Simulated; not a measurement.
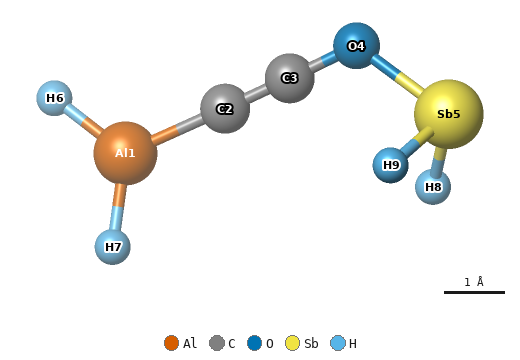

*The input geometry (ball-and-stick view, seen at a tilt; atoms are numbered from 1 in the order of the input). Sticks mark near contacts.*

Bond lengths as drawn: Al–C 1.87 Å, Al–H 1.58 to 1.59 Å, C–C 1.22 Å, C–O 1.27 Å, H–Sb 1.71 Å and O–Sb 2.03 Å.

# Single-point calculation of C2H4AlOSb (charge +1)

The run: single-point calculation of C2H4AlOSb, charge +1, multiplicity 2. Method and program: UKS B2PLYP/x2c-TZVPPall.

The geometry comes from this level: PBE0-D4/def2-TZVP.

**Input**
```yaml
crystal:
  periodic: [false, false, false]
  atoms:
    - {symbol: Al, position_ang: [-0.801740, 1.607905, -1.809961]}
    - {symbol: C, position_ang: [0.261601, 0.612360, -0.630436]}
    - {symbol: C, position_ang: [0.971097, -0.027393, 0.130987]}
    - {symbol: O, position_ang: [1.725461, -0.685921, 0.917150]}
    - {symbol: Sb, position_ang: [0.905671, -2.007721, 2.223558]}
    - {symbol: H, position_ang: [-0.133121, 2.644734, -2.804666]}
    - {symbol: H, position_ang: [-2.375025, 1.407038, -1.807892]}
    - {symbol: H, position_ang: [-0.144184, -2.676687, 1.049343]}
    - {symbol: H, position_ang: [-0.321260, -0.920515, 2.714815]}
basis:
  gaussian: {orbitals: x2c-TZVPPall}
total_charge: 1
magnetization: {spin_polarized: true, initial_magnetization: 1}
hamiltonian: {xc: {name: B2PLYP}, dispersion: d4}
accuracy: high
scf: {lower_state_search: light}
```

Launch command:
```bash
dft run in.yaml --threads 4 --pin off --events-out ev --progress --plain --max-ram 10444MiB
```

**The program's output**
```
Error: invalid value for `hamiltonian.dispersion`: no damping is tabulated for this functional; type it, or the functional that lends it
```

**Outcome**

```tsv
quantity	value
outcome	refused by the program
hardware	4 threads of Intel Xeon, 15 GiB of memory available, shared host
```

The input was spoiled on purpose: damping. The program refused the input: “invalid value for `hamiltonian.dispersion`: no damping is tabulated for this functional; type it, or the functional that lends it”

Cost: the run behind this (9 atoms in its input) lasted 0.05 s of wall time on 4 threads of Intel Xeon 6975P-C. The machine was shared, and the program was a development build.
